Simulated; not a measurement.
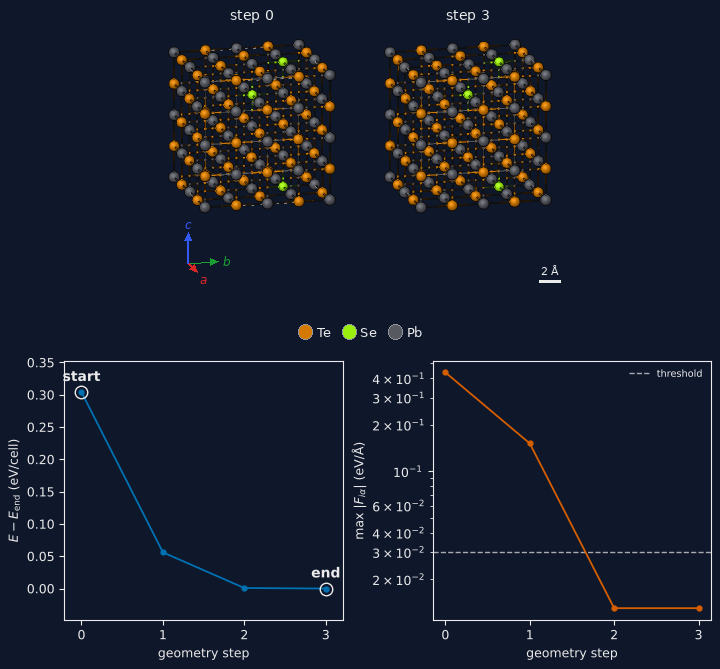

First and last geometry of a relaxation of a crystal of Te30Se2Pb32 (a generated structure, set up in P1), with the history of the run. Style: ball-and-stick. Shown: the cell of the calculation, slightly off an axis.

These are results of an electronic-structure code, DFT, PBEsol, PAW, plane waves, not measurements. Set-up: plane-wave cutoff 420 eV; k-point mesh 1 × 1 × 1; mesh shifted by (0.25, 0.25, 0.25); no spin polarisation; cell relaxed at fixed shape; force threshold 0.03 eV/Å; at most 80 steps.

Question: Read the history and describe the run.

Answer: It converged. After 3 geometry steps the energy has fallen by 0.304 eV per cell of the calculation. Largest force component: 0.44 eV/Å at the start, 0.013 eV/Å at the end. Pressure: 0.17 GPa at the start and 0.00 GPa at the end. The atom that moves furthest relative to the cell is a Pb atom (0.14 Å roughly along [0 −3 −1]). Largest moves by element: Pb 0.14 Å, Te 0.06 Å, Se 0.03 Å. The drawn cell changes as follows: a = b = c 12.839 → 12.849 Å (+0.1 %); the volume changes by +0.2 %. Near-neighbour distances that change, for instance: Pb–Se 3.289 → 3.132 Å, Pb–Te 3.160 → 3.312 Å, Pb–Se 3.245 → 3.124 Å, Pb–Te 3.185 → 3.302 Å. Bond angles that change, for instance: Pb–Te–Pb 91.1° → 87.0°, Se–Pb–Se 88.9° → 92.6°, Te–Pb–Te 179.6° → 175.9°. Within 0.06 Å the space group is P1 at the start and Cmmm at the end; at a tighter tolerance small leftover displacements or strains of the cell lower it.

```tsv
step	E − E(0), meV/atom	largest force component, eV/Å	pressure, GPa
0	0.00	0.4374	0.17
1	-3.88	0.1517	-0.18
2	-4.74	0.0130	0.00
3	-4.75	0.0130	0.00
```

The run behind this (64 atoms in its input) needed 11 s (wall time) on one NVIDIA GB300 GPU, with 8 threads of Arm Neoverse V2. The command was `dft run in.yaml --threads 8 --pin off --max-ram 118750MiB --runs-dir r --events-out ev --progress --plain --backend cuda --devices 0,`. The host was shared with other jobs. The program was a development build.
